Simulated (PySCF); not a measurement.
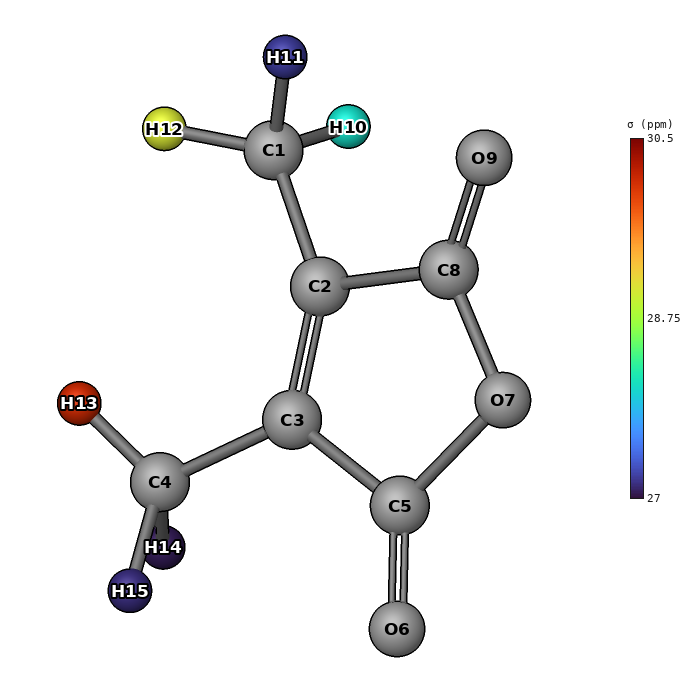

Atoms are coloured by their isotropic NMR shieldings (H only, the others grey). Geometry: a frame of a GFN2-xTB molecular-dynamics simulation, not a minimum. Properties computed with GIAO PBE0/pcSseg-1 NMR shielding, non-relativistic, gas phase (PySCF 2.14.0).

Question: Which H atom is the most shielded (lowest chemical shift)?

Answer: H13 (30.11 ppm).

Question: Which H atom is the least shielded (highest chemical shift)?

Answer: H14 (27.06 ppm).

Question: How wide is the range of H shifts?

Answer: 3.05 ppm.

Give the isotropic NMR shieldings of the H atoms atom by atom.

```tsv
atom	σ (ppm)
H10	28.09
H11	27.21
H12	29.03
H13	30.11
H14	27.06
H15	27.15
```

Time and hardware: the PBE0/pcSseg-1 NMR shielding run behind this (15 atoms in its input) took 64 s of wall time on one thread (processor not recorded).
